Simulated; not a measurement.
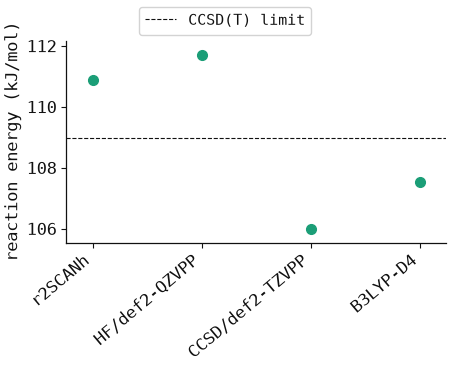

Electronic reaction energy of AlSiH₄SF ([F][AlH][S][SiH3]) + CH₆Si (C[SiH3]) → CH₆AlFSi ([F][AlH][CH2][SiH3]) + SiH₄S ([SiH3]S) (SMILES in brackets) at several levels (functionals in def2-TZVPP unless a basis is named), isolated molecules at PBE0-D4 triple-zeta geometries, minima by their frequencies, no zero-point or thermal terms. The line is frozen-core CCSD(T) at the basis limit (MP2 extrapolated from triple and quadruple zeta, plus CCSD(T) less MP2 in a smaller set). No dispersion term is added to r2SCANh. The distance of CCSD/def2-TZVPP to the limit includes basis error.

What range do the values span, the line included?

From 106.0 kJ/mol (CCSD/def2-TZVPP) to 111.7 kJ/mol (HF/def2-QZVPP).

Which level comes closest to the line (CCSD(T) limit), and which misses most?

Closest B3LYP-D4 (107.5 kJ/mol), against 109.0 kJ/mol; farthest CCSD/def2-TZVPP (106.0 kJ/mol).

Known limits of this run: one conformer of each flexible molecule.
